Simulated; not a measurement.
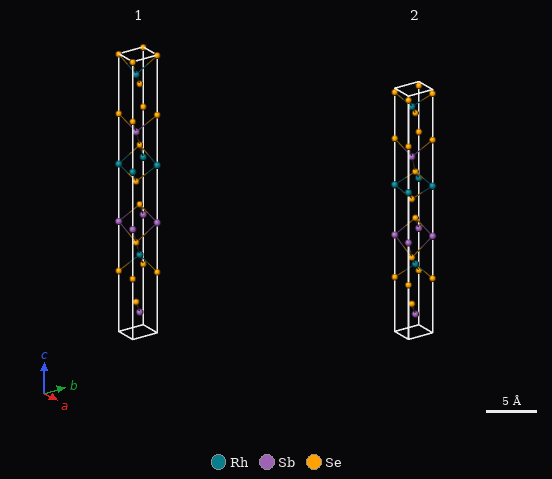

Two geometries of crystalline SbRhSe3 (built on the BiSbTe3-160 type type), drawn at one scale. One is the start of a relaxation, the other its converged end. A ball-and-stick model of the conventional cell (3 times the calculation's cell), seen slightly off an axis. Lengths and directions refer to the drawn axes.

Theory: DFT, PBEsol, plane waves, PAW. Set-up: plane-wave cutoff 420 eV; k-point mesh 6 × 6 × 6; occupations fermi dirac; smearing width 0.03 eV; no spin polarisation; cell and atoms relaxed; force threshold 0.01 eV/Å; at most 120 steps.

Q: Which one is relaxed?

A: Structure 2 is the relaxed one. The energy falls by 296 meV per atom in 8 accepted moves (9 points after the start). Largest force component: 2.7 eV/Å at the start, 0.0018 eV/Å at the end. Pressure: −9.09 GPa at the start and 0.00 GPa at the end. At 1 point the geometry stayed and the basis and grid were re-selected for the new cell (energy shift of 0.7 meV per atom at most each time). The atom that moves furthest relative to the cell is a Se atom (0.38 Å along −c). Largest moves by element: Se 0.38 Å, Sb 0.02 Å, Rh 0.01 Å. The volume changes by −15.4 %, with a = b 3.921 → 3.853 Å (−1.7 %), c 28.689 → 25.127 Å (−12.4 %). Near-neighbour distances that change, for instance: Se–Se 3.966 → 3.222 Å, Rh–Se 2.871 → 2.507 Å, Se–Se 3.663 → 3.307 Å, Rh–Se 2.710 → 2.515 Å. Among the angles between lasting bonds that change: Se–Rh–Se 86.1° → 100.4°, Rh–Se–Rh 86.1° → 100.4°, Rh–Se–Sb 178.5° → 165.0°. The space group stays R3m (No. 160).

Time and hardware: the PBEsol relaxation behind this (5 atoms in its input) took 1.7 min (wall time) on 2 threads of Arm Neoverse V1, with a peak memory of 0.49 GiB. The command was `dft run input.yaml --threads 2 --pin off --max-ram 2211MiB --backend cpu --events-out ev --progress --plain --runs-dir out`. The host was shared with other jobs. The program was a development build.
